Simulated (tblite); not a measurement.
CH₃Cl₂Pb (charge −1): geometry relaxation

- system: CH₃Cl₂Pb, charge −1
- method: IPEA1-xTB, R-SCC (tblite 0.8.0)

The geometry comes from this level: GFN2-xTB.

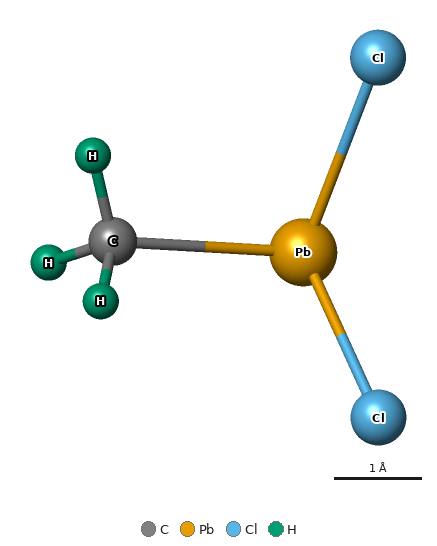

Fig. 1: The structure as given in the input (ball-and-stick view, seen on its broad side). Sticks mark near contacts. Bond lengths as drawn: Cl–Pb 2.61 Å, C–H 1.08 to 1.09 Å and C–Pb 2.40 Å.

**Summary**

- outcome: converged
- total energy: −14.465183 hartree
- largest force: 0.035 eV/Å
- hardware: 1 thread of Intel Xeon (Granite Rapids), 128 GiB of memory available, shared host
- wall time: 0.6 s
- peak memory: 0.11 GiB

**Notes**

Settings chosen away from the usual ones: optimiser.

**Input (script.py)**
```python
"""IPEA1-xTB geometry optimisation with ASE"""
import json
import numpy as np
from ase import Atoms
from ase.units import Bohr
from tblite.ase import TBLite
from ase.units import kcal, mol as mol_
from ase.units import Debye
from ase.optimize import BFGS

mol = Atoms(["C", "Pb", "Cl", "Cl", "H", "H", "H"], positions=Bohr * np.array([
    [-1.952956, -0.003213, -0.019483],
    [2.195333, 0.003250, -1.857582],
    [3.866663, -3.962132, 0.546131],
    [3.846367, 3.978478, 0.544676],
    [-3.368475, -0.273557, -1.492827],
    [-2.383001, 1.763870, 0.928233],
    [-2.203969, -1.506679, 1.350852],
]))
start = mol.get_positions()

mol.calc = TBLite(method="IPEA1-xTB", charge=-1, multiplicity=1, verbosity=0)
opt = BFGS(mol, trajectory="opt.traj", logfile="-")
done = opt.run(fmax=0.05, steps=300)
print("converged:", done, "after", opt.nsteps, "steps")
print(f"E: {mol.get_potential_energy() / (kcal / mol_):.6f} kcal/mol")
print(f"Dipole: {np.linalg.norm(mol.get_dipole_moment()) / Debye:.4f} D")
for a, q in zip(mol, mol.get_charges()):
    print(f"{a.symbol}{a.index + 1} {q:+.4f}")
print("Final positions (angstrom):")
for a in mol:
    print(f"{a.symbol:<2} {a.x:12.6f} {a.y:12.6f} {a.z:12.6f}")
print(f"largest displacement {np.linalg.norm(mol.positions - start, axis=1).max():.4f} angstrom")
json.dump(dict(energy=mol.get_potential_energy(), forces=mol.get_forces().tolist(), dipole=mol.get_dipole_moment().tolist(), charges=mol.get_charges().tolist(),
               symbols=mol.get_chemical_symbols(), start=start.tolist(), final=mol.positions.tolist(), success=bool(done)), open("results.json", "w"))
```

Launched with:
```bash
python script.py
```

**The program's output**
```
Step     Time          Energy          fmax
BFGS:    0 19:15:06     -393.471178        0.788430
BFGS:    1 19:15:06     -393.485053        0.411199
BFGS:    2 19:15:06     -393.498435        0.385362
BFGS:    3 19:15:06     -393.522950        0.769993
BFGS:    4 19:15:06     -393.549853        0.949981
BFGS:    5 19:15:06     -393.569893        0.601500
BFGS:    6 19:15:06     -393.578674        0.286811
BFGS:    7 19:15:06     -393.584253        0.367070
BFGS:    8 19:15:06     -393.590589        0.385887
BFGS:    9 19:15:06     -393.596457        0.362297
BFGS:   10 19:15:06     -393.602110        0.323442
BFGS:   11 19:15:06     -393.607870        0.347975
BFGS:   12 19:15:06     -393.612677        0.282847
BFGS:   13 19:15:06     -393.615843        0.230243
BFGS:   14 19:15:06     -393.617143        0.095903
BFGS:   15 19:15:06     -393.617543        0.059712
BFGS:   16 19:15:06     -393.617685        0.035083
converged: True after 16 steps
E: -9077.039524 kcal/mol
Dipole: 9.6640 D
C1 -0.1438
Pb2 +0.3975
Cl3 -0.5892
Cl4 -0.5894
H5 -0.0438
H6 -0.0177
H7 -0.0136
Final positions (angstrom):
C     -0.983417    -0.003054    -0.038487
Pb     1.105207     0.002670    -1.137372
Cl     1.971119    -1.850230     0.369606
Cl     1.961518     1.858560     0.371910
H     -1.800686    -0.145966    -0.753441
H     -1.182048     0.937786     0.482599
H     -1.071712    -0.799756     0.705184
largest displacement 0.2708 angstrom
```

**Trajectory as extended XYZ (Å, eV, eV/Å), 17 frames, from step=0 to step=16**
```
7
Properties=species:S:1:pos:R:3:forces:R:3 step=0 energy=-393.47118
C    -1.0335   -0.0017   -0.0103    0.7660  -0.0169  -0.1858
Pb    1.1617    0.0017   -0.9830   -0.2081   0.0049  -0.1381
Cl    2.0461   -2.0967    0.2890   -0.1764   0.3844   0.0429
Cl    2.0354    2.1053    0.2882   -0.1737  -0.3862   0.0426
H    -1.7825   -0.1448   -0.7900   -0.0331  -0.0166  -0.1683
H    -1.2610    0.9334    0.4912   -0.0919   0.3197   0.1495
H    -1.1663   -0.7973    0.7148   -0.0828  -0.2892   0.2574
7
Properties=species:S:1:pos:R:3:forces:R:3 step=1 energy=-393.48505
C    -1.0225   -0.0019   -0.0130    0.2503   0.0015   0.0613
Pb    1.1587    0.0018   -0.9850   -0.1302   0.0038  -0.1823
Cl    2.0436   -2.0912    0.2896   -0.1700   0.3713   0.0480
Cl    2.0329    2.0998    0.2888   -0.1673  -0.3725   0.0484
H    -1.7830   -0.1450   -0.7924    0.1988   0.0181   0.0284
H    -1.2623    0.9380    0.4933    0.0220   0.0030  -0.0199
H    -1.1675   -0.8014    0.7185   -0.0035  -0.0253   0.0161
7
Properties=species:S:1:pos:R:3:forces:R:3 step=2 energy=-393.49843
C    -1.0102   -0.0020   -0.0129   -0.1813  -0.0004   0.1750
Pb    1.1539    0.0019   -0.9906   -0.0532   0.0021  -0.2237
Cl    2.0380   -2.0789    0.2911   -0.1528   0.3421   0.0571
Cl    2.0274    2.0875    0.2904   -0.1499  -0.3417   0.0587
H    -1.7783   -0.1447   -0.7930    0.3521   0.0367   0.1523
H    -1.2625    0.9406    0.4940    0.1138  -0.1751  -0.1010
H    -1.1682   -0.8044    0.7210    0.0713   0.1364  -0.1183
7
Properties=species:S:1:pos:R:3:forces:R:3 step=3 energy=-393.52295
C    -0.9891   -0.0025   -0.0101   -0.7011   0.0105   0.3181
Pb    1.1429    0.0022   -1.0070    0.0647  -0.0022  -0.2835
Cl    2.0233   -2.0466    0.2956   -0.1047   0.2643   0.0784
Cl    2.0130    2.0551    0.2949   -0.1014  -0.2606   0.0827
H    -1.7615   -0.1434   -0.7914    0.4128   0.0326   0.2018
H    -1.2605    0.9431    0.4940    0.2414  -0.3502  -0.1569
H    -1.1681   -0.8081    0.7242    0.1882   0.3055  -0.2407
7
Properties=species:S:1:pos:R:3:forces:R:3 step=4 energy=-393.54985
C    -0.9697   -0.0028   -0.0028   -0.9108   0.0095   0.2700
Pb    1.1293    0.0026   -1.0331    0.1325  -0.0069  -0.3019
Cl    2.0026   -2.0002    0.3028   -0.0320   0.1515   0.1040
Cl    1.9926    2.0087    0.3022   -0.0282  -0.1441   0.1118
H    -1.7356   -0.1416   -0.7884    0.2726   0.0019   0.1364
H    -1.2543    0.9432    0.4929    0.3006  -0.3405  -0.1005
H    -1.1650   -0.8099    0.7265    0.2653   0.3286  -0.2196
7
Properties=species:S:1:pos:R:3:forces:R:3 step=5 energy=-393.56989
C    -0.9630   -0.0031    0.0051   -0.5988   0.0078   0.0559
Pb    1.1192    0.0028   -1.0599    0.0923  -0.0089  -0.2348
Cl    1.9847   -1.9585    0.3107    0.0317   0.0551   0.1172
Cl    1.9751    1.9671    0.3105    0.0352  -0.0465   0.1267
H    -1.7124   -0.1406   -0.7861   -0.0461  -0.0413  -0.0244
H    -1.2451    0.9410    0.4923    0.2408  -0.1479   0.0280
H    -1.1585   -0.8087    0.7274    0.2449   0.1818  -0.0686
7
Properties=species:S:1:pos:R:3:forces:R:3 step=6 energy=-393.57867
C    -0.9685   -0.0031    0.0078   -0.1694   0.0017  -0.1333
Pb    1.1166    0.0027   -1.0739    0.0148  -0.0070  -0.1352
Cl    1.9786   -1.9419    0.3159    0.0477   0.0323   0.1072
Cl    1.9692    1.9507    0.3159    0.0501  -0.0260   0.1152
H    -1.7061   -0.1412   -0.7867   -0.2595  -0.0564  -0.1084
H    -1.2378    0.9390    0.4934    0.1408   0.0300   0.1031
H    -1.1521   -0.8062    0.7276    0.1755   0.0255   0.0514
7
Properties=species:S:1:pos:R:3:forces:R:3 step=7 energy=-393.58425
C    -0.9758   -0.0030    0.0065    0.1198  -0.0003  -0.2110
Pb    1.1161    0.0025   -1.0829   -0.0397  -0.0035  -0.0467
Cl    1.9772   -1.9343    0.3204    0.0432   0.0390   0.0871
Cl    1.9679    1.9434    0.3207    0.0441  -0.0363   0.0925
H    -1.7088   -0.1426   -0.7891   -0.3502  -0.0481  -0.0989
H    -1.2314    0.9382    0.4959    0.0657   0.1016   0.0983
H    -1.1452   -0.8041    0.7284    0.1171  -0.0525   0.0786
7
Properties=species:S:1:pos:R:3:forces:R:3 step=8 energy=-393.59059
C    -0.9836   -0.0029    0.0016    0.3130  -0.0024  -0.2257
Pb    1.1148    0.0022   -1.0948   -0.0757   0.0016   0.0510
Cl    1.9761   -1.9239    0.3276    0.0314   0.0530   0.0564
Cl    1.9670    1.9333    0.3284    0.0301  -0.0555   0.0578
H    -1.7180   -0.1451   -0.7927   -0.3569  -0.0172   0.0059
H    -1.2220    0.9381    0.5000   -0.0026   0.0980   0.0253
H    -1.1344   -0.8016    0.7299    0.0607  -0.0776   0.0294
7
Properties=species:S:1:pos:R:3:forces:R:3 step=9 energy=-393.59646
C    -0.9877   -0.0028   -0.0062    0.3237  -0.0028  -0.1626
Pb    1.1119    0.0019   -1.1074   -0.0707   0.0063   0.1157
Cl    1.9746   -1.9102    0.3365    0.0192   0.0612   0.0262
Cl    1.9657    1.9198    0.3377    0.0158  -0.0685   0.0239
H    -1.7317   -0.1476   -0.7949   -0.2727   0.0239   0.1580
H    -1.2114    0.9383    0.5036   -0.0405   0.0281  -0.0873
H    -1.1215   -0.7994    0.7308    0.0253  -0.0482  -0.0739
7
Properties=species:S:1:pos:R:3:forces:R:3 step=10 energy=-393.60211
C    -0.9872   -0.0028   -0.0157    0.1783  -0.0036  -0.0625
Pb    1.1078    0.0018   -1.1188   -0.0262   0.0092   0.1286
Cl    1.9729   -1.8940    0.3459    0.0101   0.0578   0.0038
Cl    1.9641    1.9037    0.3476    0.0049  -0.0683  -0.0009
H    -1.7482   -0.1494   -0.7933   -0.1298   0.0601   0.2901
H    -1.2013    0.9380    0.5049   -0.0486  -0.0500  -0.1874
H    -1.1080   -0.7973    0.7295    0.0114  -0.0051  -0.1718
7
Properties=species:S:1:pos:R:3:forces:R:3 step=11 energy=-393.60787
C    -0.9830   -0.0028   -0.0261   -0.0562  -0.0031   0.0503
Pb    1.1031    0.0019   -1.1279    0.0462   0.0096   0.0850
Cl    1.9711   -1.8764    0.3552    0.0051   0.0415  -0.0071
Cl    1.9623    1.8861    0.3573   -0.0013  -0.0531  -0.0124
H    -1.7665   -0.1500   -0.7858    0.0226   0.0771   0.3386
H    -1.1924    0.9370    0.5024   -0.0318  -0.0934  -0.2352
H    -1.0946   -0.7956    0.7249    0.0153   0.0214  -0.2191
7
Properties=species:S:1:pos:R:3:forces:R:3 step=12 energy=-393.61268
C    -0.9786   -0.0030   -0.0342   -0.2226  -0.0011   0.1161
Pb    1.1003    0.0021   -1.1323    0.1038   0.0069   0.0095
Cl    1.9701   -1.8628    0.3621    0.0045   0.0191  -0.0045
Cl    1.9612    1.8721    0.3643   -0.0019  -0.0290  -0.0081
H    -1.7815   -0.1490   -0.7740    0.0949   0.0628   0.2590
H    -1.1868    0.9356    0.4964   -0.0056  -0.0664  -0.1949
H    -1.0846   -0.7951    0.7179    0.0268   0.0077  -0.1770
7
Properties=species:S:1:pos:R:3:forces:R:3 step=13 energy=-393.61584
C    -0.9777   -0.0031   -0.0384   -0.2011   0.0016   0.1121
Pb    1.1004    0.0024   -1.1338    0.1068   0.0030  -0.0434
Cl    1.9701   -1.8550    0.3661    0.0050   0.0021   0.0028
Cl    1.9610    1.8639    0.3683   -0.0006  -0.0089   0.0018
H    -1.7913   -0.1473   -0.7623    0.0559   0.0277   0.1021
H    -1.1843    0.9348    0.4893    0.0062   0.0070  -0.0978
H    -1.0782   -0.7957    0.7109    0.0278  -0.0326  -0.0777
7
Properties=species:S:1:pos:R:3:forces:R:3 step=14 energy=-393.61714
C    -0.9801   -0.0032   -0.0394   -0.0757   0.0022   0.0588
Pb    1.1023    0.0026   -1.1350    0.0656   0.0005  -0.0430
Cl    1.9707   -1.8518    0.3682    0.0037  -0.0027   0.0040
Cl    1.9613    1.8605    0.3704   -0.0011  -0.0019   0.0049
H    -1.7969   -0.1462   -0.7557   -0.0056   0.0024  -0.0026
H    -1.1830    0.9352    0.4848   -0.0015   0.0588  -0.0212
H    -1.0744   -0.7971    0.7067    0.0146  -0.0592  -0.0009
7
Properties=species:S:1:pos:R:3:forces:R:3 step=15 energy=-393.61754
C    -0.9823   -0.0031   -0.0391    0.0027   0.0023   0.0160
Pb    1.1041    0.0027   -1.1364    0.0271  -0.0005  -0.0213
Cl    1.9710   -1.8506    0.3693    0.0022  -0.0018   0.0011
Cl    1.9615    1.8591    0.3715   -0.0022  -0.0019   0.0027
H    -1.7997   -0.1460   -0.7537   -0.0232  -0.0046  -0.0246
H    -1.1822    0.9365    0.4831   -0.0090   0.0588   0.0049
H    -1.0724   -0.7985    0.7053    0.0024  -0.0524   0.0212
7
Properties=species:S:1:pos:R:3:forces:R:3 step=16 energy=-393.61768
C    -0.9834   -0.0031   -0.0385    0.0256   0.0022  -0.0029
Pb    1.1052    0.0027   -1.1374    0.0033  -0.0008  -0.0038
Cl    1.9711   -1.8502    0.3696    0.0018  -0.0007  -0.0010
Cl    1.9615    1.8586    0.3719   -0.0022  -0.0024   0.0008
H    -1.8007   -0.1460   -0.7534   -0.0164  -0.0040  -0.0152
H    -1.1821    0.9378    0.4826   -0.0094   0.0332   0.0066
H    -1.0717   -0.7998    0.7052   -0.0026  -0.0274   0.0155
```

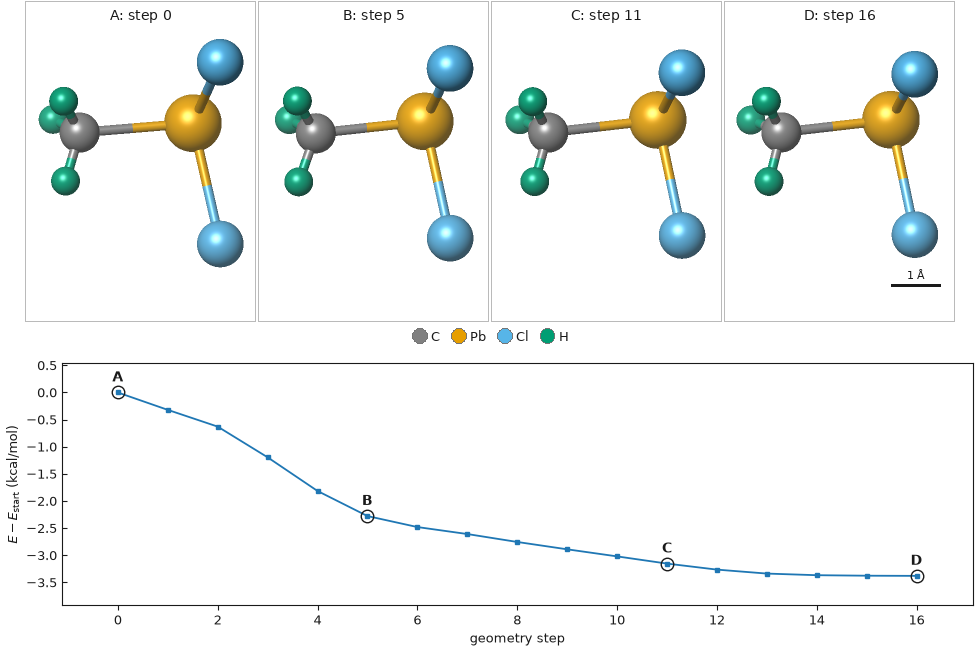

Fig. 2: Frames of the relaxation (ball-and-stick view, seen at a tilt) above the curves, on which the letters mark them (steps are counted from 0).

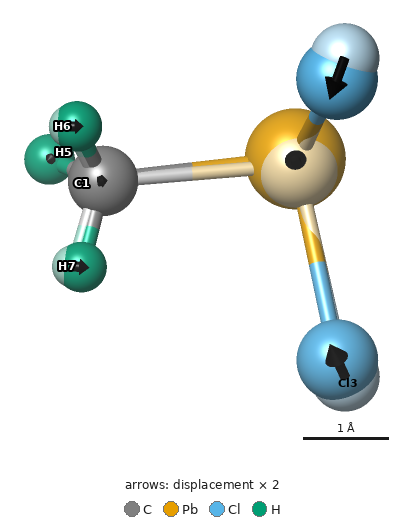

Fig. 3: Start (faint) and end (solid) with the displacements as black arrows, magnified 2 times (ball-and-stick view, seen at a tilt). The two geometries are laid on each other by the best rigid fit. After 16 geometry steps the energy has fallen by 3.38 kcal/mol. The largest force component goes from 0.77 to 0.033 eV/Å. The largest moves after the best rigid fit, 0.27 Å, are those of Cl3 and Cl4. By element the largest moves are Cl 0.27 Å, Pb 0.17 Å, H 0.10 Å, C 0.06 Å. Distances before and after: Pb2–Cl3 2.608 → 2.540 Å, C1–Pb2 2.401 → 2.360 Å, C1–H7 1.085 → 1.093 Å, C1–H6 1.085 → 1.094 Å. Among the angles that change: Cl3–Pb2–Cl4 107.3° → 93.8°, C1–Pb2–Cl3 96.4° → 91.4°. (Atoms are counted from 1 in the order of the input.)

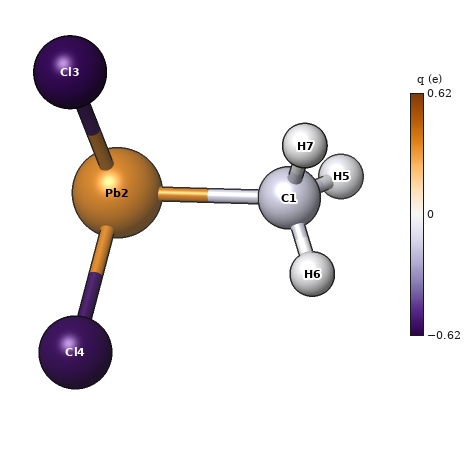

Fig. 4: Mulliken charges, as the colour of each atom (ball-and-stick view, seen at a tilt; atoms are numbered from 1 in the order of the input). By element: C −0.14, Pb +0.40, Cl −0.59 and H −0.04 to −0.01 e.
